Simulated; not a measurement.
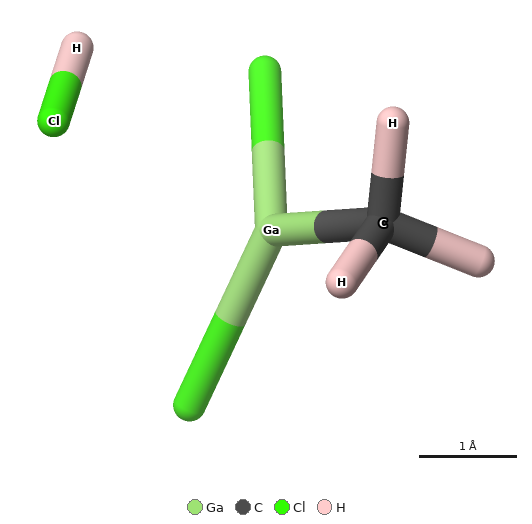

**Figure 1.** The input geometry (stick view, seen at a tilt). Sticks mark near contacts. Bond lengths as drawn: Cl–Ga 2.15 to 2.19 Å, Cl–H 1.30 Å, C–Ga 1.94 Å and C–H 1.10 Å.

Nudged elastic band of CH4Cl3Ga

The run: nudged elastic band of CH4Cl3Ga. Method and program: RKS r2SCANh-D4/def2-SVP.

It belongs to a series of runs on one base structure; here: band between the two ends.

## Log
```
Engine: dft, aarch64-unknown-linux-gnu
Functional definition: r2SCANh
  parameter a = 0.1
  parameter k0 = 0.174
  parameter k1 = 0.065
  parameter a1 = 4.9479
  exchange = (1 - a)*r2scan_x(k0 = k0, k1 = k1, a1 = a1) + a*exact_x
  correlation = r2scan_c
1221 factors; integrals over basis functions are off by at most 4.7e-4 eV
mean field evaluation 1: about -91023.4475 eV, gradient 5.1e1 eV
mean field evaluation 2: about -91018.6545 eV, gradient 6.5e1 eV
mean field evaluation 4: about -91029.2412 eV, gradient 1.9e0 eV
mean field evaluation 8: about -91029.2448 eV, gradient 9.8e-2 eV
mean field evaluation 16: about -91029.2448 eV, gradient 2.1e-5 eV
mean field -91029.24481313 eV, -3345.2630450441 hartree, gradient 2.1e-5 eV, S^2 0.000000; 0 other end points of the search recorded, 0 dependent functions left out
the calculation of the forces begins
reference -91029.24482246 eV, -3345.2630453871 hartree; 46, 46 occupied and 74, 74 virtual orbitals, 1221 factors
1221 factors; integrals over basis functions are off by at most 1.1e-3 eV
mean field evaluation 32: about -91030.1796 eV, gradient 6.6e-5 eV
mean field -91030.17955719 eV, -3345.2973962549 hartree, gradient 6.6e-5 eV, S^2 0.000000; 0 other end points of the search recorded, 0 dependent functions left out
[... from here on the field's lines of each further geometry are left out, up to the last ...]
NEB iter   1: max|band force component| = 1.680e1 eV/Å  barrier→ = 3.7624 eV  barrier← = 4.6961 eV  Δτ_max = 0.2000 Å  (181 SCF iters)
NEB iter   2: max|band force component| = 4.594e0 eV/Å  barrier→ = 0.8980 eV  barrier← = 1.8317 eV  Δτ_max = 0.1921 Å  (149 SCF iters)
NEB iter   3: max|band force component| = 2.353e0 eV/Å  barrier→ = 1.0309 eV  barrier← = 1.9647 eV  Δτ_max = 0.1975 Å  (138 SCF iters)
NEB iter   4: max|band force component| = 1.330e0 eV/Å  barrier→ = 0.7862 eV  barrier← = 1.7199 eV  Δτ_max = 0.2000 Å  (140 SCF iters)
NEB iter   5: max|band force component| = 4.284e0 eV/Å  barrier→ = 0.8065 eV  barrier← = 1.7402 eV  Δτ_max = 0.0995 Å  (137 SCF iters)
NEB iter   6: max|band force component| = 1.115e0 eV/Å  barrier→ = 0.6597 eV  barrier← = 1.5934 eV  Δτ_max = 0.1980 Å  (140 SCF iters)
NEB iter   7: max|band force component| = 6.543e-1 eV/Å  barrier→ = 0.7484 eV  barrier← = 1.6821 eV  Δτ_max = 0.1996 Å  (141 SCF iters)
NEB iter   8: max|band force component| = 5.357e-1 eV/Å  barrier→ = 0.7792 eV  barrier← = 1.7129 eV  Δτ_max = 0.1446 Å  (135 SCF iters)
NEB iter   9: max|band force component| = 3.614e-1 eV/Å  barrier→ = 0.7785 eV  barrier← = 1.7122 eV  CI = image 4  Δτ_max = 0.1280 Å  (139 SCF iters)
NEB iter  10: max|band force component| = 7.830e-1 eV/Å  barrier→ = 0.7709 eV  barrier← = 1.7046 eV  CI = image 4  Δτ_max = 0.0639 Å  (139 SCF iters)
NEB iter  11: max|band force component| = 1.089e-1 eV/Å  barrier→ = 0.7693 eV  barrier← = 1.7030 eV  CI = image 4  Δτ_max = 0.0434 Å  (138 SCF iters)
NEB iter  12: max|band force component| = 6.069e-2 eV/Å  barrier→ = 0.7681 eV  barrier← = 1.7018 eV  CI = image 4  Δτ_max = 0.0449 Å  (127 SCF iters)
NEB iter  13: max|band force component| = 5.165e-2 eV/Å  barrier→ = 0.7669 eV  barrier← = 1.7006 eV  CI = image 4  Δτ_max = 0.0412 Å  (137 SCF iters)
NEB iter  14: max|band force component| = 5.005e-2 eV/Å  barrier→ = 0.7665 eV  barrier← = 1.7002 eV  CI = image 4  Δτ_max = 0.0206 Å  (139 SCF iters)
NEB iter  15: max|band force component| = 4.877e-2 eV/Å  barrier→ = 0.7659 eV  barrier← = 1.6996 eV  CI = image 4  Δτ_max = 0.0206 Å  (139 SCF iters)
NEB iter  16: max|band force component| = 3.325e-2 eV/Å  barrier→ = 0.7653 eV  barrier← = 1.6990 eV  CI = image 4  Δτ_max = 0.0320 Å  (27 SCF iters)
NEB iter  17: max|band force component| = 6.716e-2 eV/Å  barrier→ = 0.7646 eV  barrier← = 1.6983 eV  CI = image 4  Δτ_max = 0.0413 Å  (28 SCF iters)
NEB iter  18: max|band force component| = 6.711e-2 eV/Å  barrier→ = 0.7641 eV  barrier← = 1.6978 eV  CI = image 4  Δτ_max = 0.0731 Å  (138 SCF iters)
NEB iter  19: max|band force component| = 3.739e-2 eV/Å  barrier→ = 0.7636 eV  barrier← = 1.6973 eV  CI = image 4  Δτ_max = 0.0243 Å  (136 SCF iters)
the calculation of the forces begins
reference -91029.93995647 eV, -3345.2885910909 hartree; 46, 46 occupied and 74, 74 virtual orbitals, 1221 factors
1221 factors; integrals over basis functions are off by at most 1.1e-3 eV
mean field evaluation 768: about -91028.3980 eV, gradient 6.0e0 eV
mean field -91028.47959592 eV, -3345.2349238304 hartree, gradient 1.8e-5 eV, S^2 0.000000; 1 other end points of the search recorded, 0 dependent functions left out
the calculation of the forces begins
reference -91028.47960516 eV, -3345.2349241701 hartree; 46, 46 occupied and 74, 74 virtual orbitals, 1221 factors
NEB iter  20: max|band force component| = 4.238e-2 eV/Å  barrier→ = 0.7633 eV  barrier← = 1.6970 eV  CI = image 4  Δτ_max = 0.0000 Å  (163 SCF iters)
```

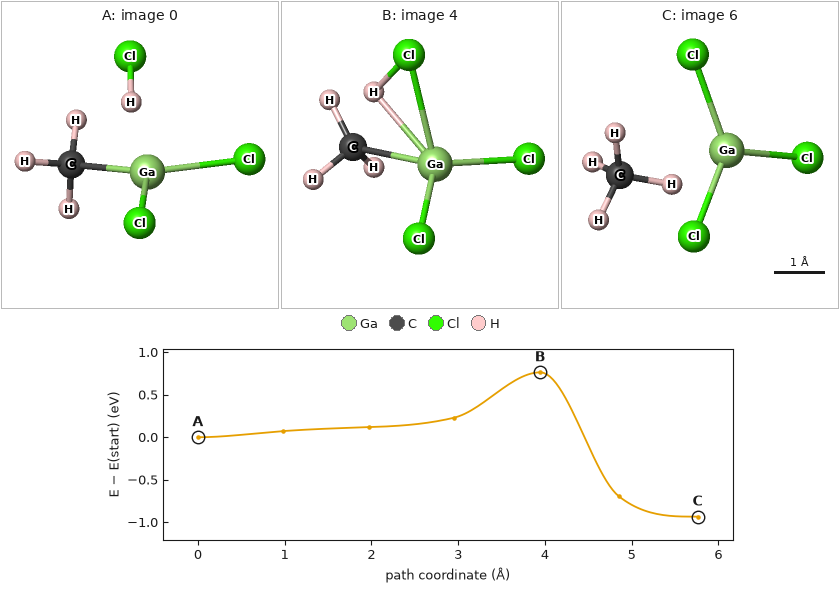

**Figure 2.** Images of the last band (counted from 0; ball-and-stick, seen at a tilt) above the energy along the path; the line is a cubic interpolation that uses the forces. The highest image is number 4, 0.763 eV above the start and 1.697 eV above the end (the climbing image); the end lies 0.934 eV below the start. The path is 5.76 Å long. The band converged in 20 iterations.

```
Total energy: -91028.55670866 eV, -3345.2377576715 hartree
Atom 0 at    -0.115540    -0.946051     0.455798 Å, force    -0.000875    -0.000118     0.002550 eV/Å
Atom 1 at    -0.364642     0.900761    -0.425774 Å, force    -0.005760    -0.004814    -0.008887 eV/Å
Atom 2 at    -0.536837    -2.614015    -0.813635 Å, force    -0.000792    -0.000031     0.000803 eV/Å
Atom 3 at    -0.700529    -0.999999     2.510087 Å, force     0.000601     0.000045     0.000191 eV/Å
Atom 4 at     1.067233     0.406682    -0.193636 Å, force     0.003810    -0.002833     0.000039 eV/Å
Atom 5 at     2.247305    -0.423318     0.287915 Å, force    -0.000217     0.000142    -0.002287 eV/Å
Atom 6 at     0.318457     1.488546    -1.066838 Å, force    -0.000157     0.005277     0.006092 eV/Å
Atom 7 at    -1.177389     0.618126    -1.113719 Å, force     0.005050    -0.000066     0.001748 eV/Å
Atom 8 at    -0.738061     1.569267     0.359902 Å, force    -0.001659     0.002398    -0.000249 eV/Å
Dipole moment:    -0.044673     0.666906    -0.339837 e Å
this run last wrote the band of iteration 20 to [file]; this run last wrote the band within `neb.f_tol` of iteration 19 to [file]
```

## The last band as extended XYZ (Å, eV, eV/Å)
```
9
Properties=species:S:1:pos:R:3:forces:R:3 image=0 energy=-91029.31999
Ga   -0.3333   -0.6745    0.0831    0.0091  -0.0010  -0.0139
C    -0.7652    1.0427   -0.7013   -0.0017  -0.0017  -0.0061
Cl   -0.3704   -2.5395   -0.9846    0.0016   0.0017   0.0010
Cl   -0.3468   -0.9668    2.2507   -0.0052  -0.0033   0.0207
H     1.9983   -0.6271    1.5638    0.0005  -0.0008  -0.0056
Cl    2.3829   -0.3477    0.3537    0.0008  -0.0030   0.0036
H    -0.2665    1.1462   -1.6737   -0.0022   0.0034   0.0000
H    -1.8508    1.1116   -0.8561   -0.0028   0.0028   0.0024
H    -0.4482    1.8551   -0.0356   -0.0002   0.0020  -0.0021
9
Properties=species:S:1:pos:R:3:forces:R:3 image=1 energy=-91029.24740
Ga   -0.4468   -0.7834    0.1396    0.0008   0.0047  -0.0137
C    -0.7147    0.9748   -0.6358   -0.0133   0.0019  -0.0099
Cl   -0.4920   -2.6081   -0.9983   -0.0018   0.0000   0.0048
Cl   -0.5911   -1.0670    2.2808    0.0345   0.0103  -0.0031
H     2.2338    0.0846    1.3501    0.0018  -0.0377   0.0544
Cl    2.3215   -0.5421    0.2272   -0.0026   0.0122  -0.0099
H    -0.0200    1.1242   -1.4723   -0.0116   0.0049  -0.0129
H    -1.7421    1.0661   -1.0137   -0.0084  -0.0019   0.0002
H    -0.5486    1.7510    0.1225    0.0004   0.0055  -0.0099
9
Properties=species:S:1:pos:R:3:forces:R:3 image=2 energy=-91029.20135
Ga   -0.4696   -0.8505    0.2510    0.0049   0.0046   0.0135
C    -0.6766    0.9059   -0.5554   -0.0116   0.0019  -0.0017
Cl   -0.4251   -2.6701   -0.8974   -0.0009  -0.0027  -0.0037
Cl   -0.8055   -1.1470    2.3602   -0.0015  -0.0007  -0.0064
H     2.2707    0.6471    0.6107    0.0170   0.0093   0.0286
Cl    2.2916   -0.6206    0.3838    0.0081  -0.0120  -0.0111
H     0.0841    1.0665   -1.3305   -0.0043  -0.0067  -0.0157
H    -1.6650    0.9760   -1.0295   -0.0195   0.0021  -0.0037
H    -0.6047    1.6927    0.2073    0.0079   0.0042   0.0002
9
Properties=species:S:1:pos:R:3:forces:R:3 image=3 energy=-91029.09009
Ga   -0.3737   -0.8667    0.3763   -0.0760   0.0363  -0.0088
C    -0.5837    0.8865   -0.4646   -0.0830  -0.0175  -0.0457
Cl   -0.4647   -2.6751   -0.7805    0.0201  -0.0264  -0.0011
Cl   -0.7461   -1.0935    2.4825    0.0052  -0.0293   0.0003
H     1.8175    0.5576   -0.1193    0.2358   0.0118   0.0330
Cl    2.3179   -0.4953    0.4387    0.0033   0.0147   0.0048
H     0.2542    1.2005   -1.1074   -0.0231  -0.0730   0.0146
H    -1.4599    0.8316   -1.1252   -0.0752   0.0623   0.0200
H    -0.7615    1.6543    0.2997   -0.0070   0.0210  -0.0170
9
Properties=species:S:1:pos:R:3:forces:R:3 image=4 energy=-91028.55670
Ga   -0.1155   -0.9461    0.4558   -0.0009  -0.0001   0.0026
C    -0.3646    0.9008   -0.4258   -0.0058  -0.0048  -0.0089
Cl   -0.5368   -2.6140   -0.8136   -0.0008   0.0000   0.0008
Cl   -0.7005   -1.0000    2.5101    0.0006   0.0000   0.0002
H     1.0672    0.4067   -0.1936    0.0038  -0.0028   0.0000
Cl    2.2473   -0.4233    0.2879   -0.0002   0.0001  -0.0023
H     0.3185    1.4885   -1.0668   -0.0002   0.0053   0.0061
H    -1.1774    0.6181   -1.1137    0.0050  -0.0001   0.0017
H    -0.7381    1.5693    0.3599   -0.0017   0.0024  -0.0002
9
Properties=species:S:1:pos:R:3:forces:R:3 image=5 energy=-91030.01599
Ga    0.2412   -1.2039    0.5629    0.3726  -0.2867   0.1241
C    -0.2970    1.0748   -0.4934    0.0986   0.1681  -0.0811
Cl   -0.6007   -2.5420   -0.8653   -0.0422   0.0664  -0.0305
Cl   -0.7249   -0.9401    2.4421   -0.0339   0.0864  -0.0610
H     0.6565    0.5558   -0.2461   -0.4304   0.1533  -0.0498
Cl    2.3661   -0.8024    0.4371    0.1073  -0.3761   0.1791
H     0.1238    1.7714   -1.2239   -0.2176   0.3148  -0.1509
H    -1.0751    0.4871   -0.9950    0.1274  -0.1609   0.0688
H    -0.6899    1.5992    0.3816    0.0182   0.0346   0.0013
9
Properties=species:S:1:pos:R:3:forces:R:3 image=6 energy=-91030.25369
Ga    0.3285   -1.4488    0.6144    0.0019  -0.0008   0.0006
C    -0.2785    1.2220   -0.5149   -0.0055   0.0068   0.0036
Cl   -0.6788   -2.5649   -0.8891   -0.0001   0.0011   0.0003
Cl   -0.7117   -0.8678    2.3716    0.0015  -0.0001  -0.0021
H     0.7524    0.9874   -0.2129   -0.0013   0.0003   0.0006
Cl    2.4447   -1.2591    0.5282   -0.0041   0.0014   0.0001
H    -0.2226    1.9620   -1.3225    0.0008  -0.0047   0.0042
H    -0.8023    0.3408   -0.9128    0.0006   0.0012   0.0018
H    -0.8316    1.6285    0.3381    0.0062  -0.0051  -0.0092
```

The run was set up as follows.

## The input
```yaml
crystal:
  periodic: [false, false, false]
  atoms:
    - { symbol: Ga, position_ang: [-0.333297, -0.674476, 0.083074] }
    - { symbol: C, position_ang: [-0.765195, 1.042666, -0.701252] }
    - { symbol: Cl, position_ang: [-0.370431, -2.539489, -0.984554] }
    - { symbol: Cl, position_ang: [-0.346828, -0.966824, 2.250667] }
    - { symbol: H, position_ang: [1.99834, -0.627141, 1.56384] }
    - { symbol: Cl, position_ang: [2.382865, -0.347672, 0.353716] }
    - { symbol: H, position_ang: [-0.266507, 1.146183, -1.673668] }
    - { symbol: H, position_ang: [-1.850777, 1.111607, -0.85612] }
    - { symbol: H, position_ang: [-0.448172, 1.855144, -0.035604] }
basis:
  gaussian: { orbitals: def2-SVP }
hamiltonian:
  xc: r2scanh
  dispersion: d4
neb:
  order_check: false
  images: 5
  f_tol: 0.05
  max_iterations: 60
  final_atoms:
    - { symbol: Ga, position_ang: [0.32851494, -1.44882082, 0.6143658] }
    - { symbol: C, position_ang: [-0.2785374, 1.22196667, -0.5149435] }
    - { symbol: Cl, position_ang: [-0.67882271, -2.56489284, -0.88906207] }
    - { symbol: Cl, position_ang: [-0.71173518, -0.86781834, 2.3715949] }
    - { symbol: H, position_ang: [0.7524489, 0.987394, -0.21289532] }
    - { symbol: Cl, position_ang: [2.44465293, -1.25907319, 0.52821354] }
    - { symbol: H, position_ang: [-0.22264316, 1.96195127, -1.32250836] }
    - { symbol: H, position_ang: [-0.80231099, 0.34079622, -0.91280997] }
    - { symbol: H, position_ang: [-0.83156934, 1.62849504, 0.33814397] }
  initial_path:
    images:
      - { positions_ang: [[-0.333297, -0.674476, 0.083074], [-0.765195, 1.042666, -0.701252], [-0.370431, -2.539489, -0.984554], [-0.346828, -0.966824, 2.250667], [1.99834, -0.627141, 1.56384], [2.382865, -0.347672, 0.353716], [-0.266507, 1.146183, -1.673668], [-1.850777, 1.111607, -0.85612], [-0.448172, 1.855144, -0.035604]] }
      - { positions_ang: [[-0.26464408, -0.80781725, 0.24103364], [-0.60200748, 1.0188828, -0.63395371], [-0.476183, -2.56200644, -0.89901936], [-0.45262153, -0.94701915, 2.35242382], [1.6488292, -0.29269048, 0.97323892], [2.38999134, -0.40083187, 0.3167083], [-0.10962007, 1.37307942, -1.44326131], [-1.54497349, 0.91990517, -0.9900852], [-0.58877289, 1.6984958, 0.0830139]] }
      - { positions_ang: [[-0.19599116, -0.94115851, 0.39899329], [-0.43881995, 0.9950996, -0.56665541], [-0.58193499, -2.58452389, -0.81348472], [-0.55841506, -0.92721429, 2.45418064], [1.2993184, 0.04176004, 0.38263784], [2.39711768, -0.45399174, 0.2797006], [0.04726685, 1.59997584, -1.21285463], [-1.23916999, 0.72820335, -1.12405041], [-0.72937379, 1.54184759, 0.20163181]] }
      - { positions_ang: [[-0.12733824, -1.07449976, 0.55695293], [-0.27563243, 0.97131639, -0.49935712], [-0.68768699, -2.60704133, -0.72795008], [-0.66420859, -0.90740944, 2.55593745], [0.9498076, 0.37621056, -0.20796324], [2.40424403, -0.5071516, 0.2426929], [0.20415378, 1.82687226, -0.98244794], [-0.93336648, 0.53650152, -1.25801561], [-0.86997468, 1.38519939, 0.32024971]] }
      - { positions_ang: [[0.02461282, -1.19927345, 0.57609056], [-0.27660075, 1.05486649, -0.50455258], [-0.68473223, -2.59299183, -0.78165408], [-0.68005078, -0.89421241, 2.49448994], [0.88402136, 0.57993838, -0.20960727], [2.41771366, -0.75779213, 0.33786645], [0.06188814, 1.8718986, -1.09580141], [-0.88968132, 0.47126642, -1.14294707], [-0.8571729, 1.46629794, 0.32621446]] }
      - { positions_ang: [[0.17656388, -1.32404713, 0.59522818], [-0.27756908, 1.13841658, -0.50974804], [-0.68177747, -2.57894234, -0.83535807], [-0.69589298, -0.88101538, 2.43304242], [0.81823513, 0.78366619, -0.21125129], [2.43118329, -1.00843266, 0.43303999], [-0.08037751, 1.91692493, -1.20915489], [-0.84599615, 0.40603132, -1.02787852], [-0.84437112, 1.54739649, 0.33217922]] }
      - { positions_ang: [[0.32851494, -1.44882082, 0.6143658], [-0.2785374, 1.22196667, -0.5149435], [-0.67882271, -2.56489284, -0.88906207], [-0.71173518, -0.86781834, 2.3715949], [0.7524489, 0.987394, -0.21289532], [2.44465293, -1.25907319, 0.52821354], [-0.22264316, 1.96195127, -1.32250836], [-0.80231099, 0.34079622, -0.91280997], [-0.83156934, 1.62849504, 0.33814397]] }
```

Launched with:
```bash
dft run input.yaml --threads 4 --pin off --max-ram 5120MiB --backend cpu --events-out ev --progress --plain --runs-dir out
```

## Key numbers

```json
{"quantity": "outcome", "value": "converged"}
{"quantity": "highest image above the start", "value": "0.763 eV"}
{"quantity": "highest image above the end", "value": "1.697 eV"}
{"quantity": "hardware", "value": "4 threads of Arm Neoverse N1, 98 GiB of memory available, shared host"}
{"quantity": "wall time", "value": "9.6 min (CPU time 36 min)"}
{"quantity": "peak memory", "value": "0.37 GiB"}
```

## Notes

Whether the highest image is a saddle point, and of what order, was not checked.
